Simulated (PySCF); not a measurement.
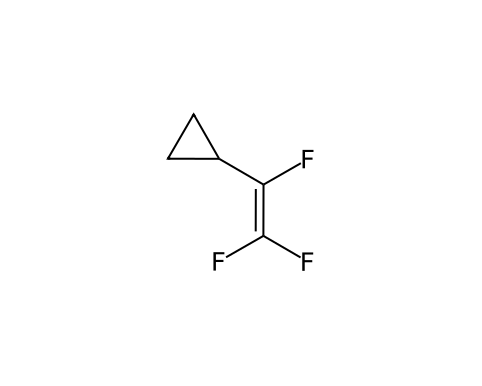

2D structure.

**Give its SMILES.**

FC(F)=C(F)C1CC1

**What is the molecular formula?**

C5H5F3.

**An optimisation with GFN2-xTB gave a structure of which point group?**

Cs. Other conformers may differ.

The parts below concern this one geometry. Atoms keep their numbers from picture to picture. The computed structure is the end point of a GFN2-xTB optimisation. No frequency run is at hand to confirm it as a minimum.

**Shape**

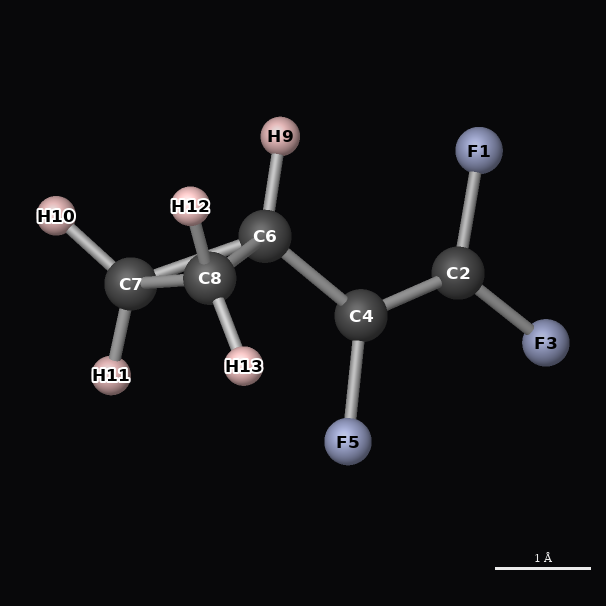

The atoms are numbered. No frequency run is at hand to confirm it as a minimum.

Give the bond lengths.

| bond | length (Å) | order |
| --- | --- | --- |
| F1–C2 | 1.332 | single |
| C2–F3 | 1.326 | single |
| C2–C4 | 1.329 | double |
| C4–F5 | 1.348 | single |
| C4–C6 | 1.470 | single |
| C6–C7 | 1.509 | single |
| C6–C8 | 1.509 | single |
| C6–H9 | 1.081 | single |
| C7–C8 | 1.490 | single |
| C7–H10 | 1.079 | single |
| C7–H11 | 1.079 | single |
| C8–H12 | 1.078 | single |
| C8–H13 | 1.079 | single |

**Charges**

The questions are on IAO charges. No frequency run is at hand to confirm it as a minimum. Properties computed with PBE0/pcSseg-1, gas phase (PySCF 2.14.0).

List the IAO charges.

```tsv
atom	value (e)
F1	−0.25
C2	0.49
F3	−0.24
C4	0.20
F5	−0.27
C6	−0.16
C7	−0.29
C8	−0.29
H9	0.17
H10	0.16
H11	0.16
H12	0.16
H13	0.16
```

**Ring current**

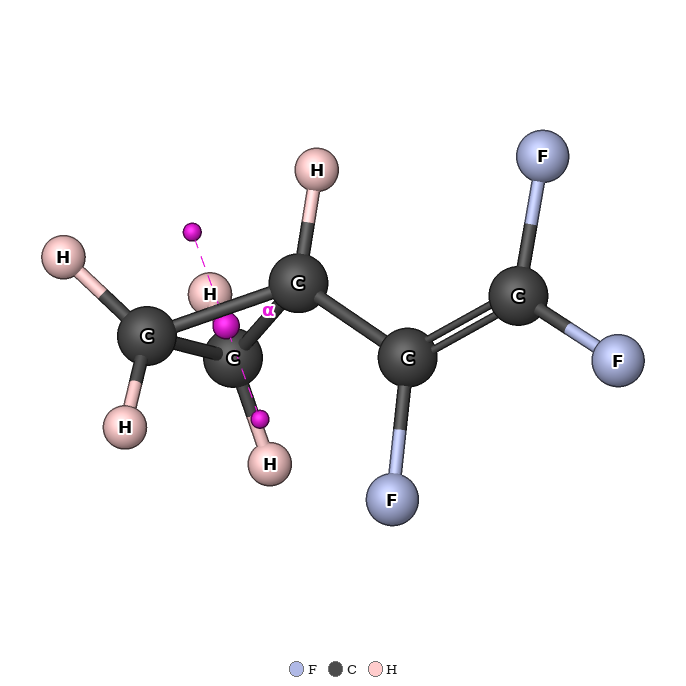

The small points mark where nucleus-independent chemical shifts (NICS) were computed: at the centre of each lettered ring and 1 Å above and below it. No frequency run is at hand to confirm it as a minimum. Properties computed with GIAO PBE0/pcSseg-1 NMR shielding, non-relativistic, gas phase (PySCF 2.14.0).

Give NICS(0), NICS(1) and the out-of-plane component NICS(1)zz for each ring (means of the two sides).

| ring | members | NICS(0) | NICS(1) | NICS(1)zz |
| --- | --- | --- | --- | --- |
| α | C3 | −43.6 | −8.2 | −23.2 |

Values in ppm.

**Electronic properties**

No frequency run is at hand to confirm it as a minimum. Method: PBE0/pcSseg-1, gas phase (PySCF 2.14.0).

**What is the dipole moment?**

2.16 D.

**Give the LUMO energy (Kohn–Sham orbital) at this level.**

0.68 eV.

**Give the HOMO energy (Kohn–Sham orbital) at this level.**

−6.89 eV.

The PBE0/pcSseg-1 NMR shielding run behind this (13 atoms in its input) took 13 s on one thread (processor not recorded).
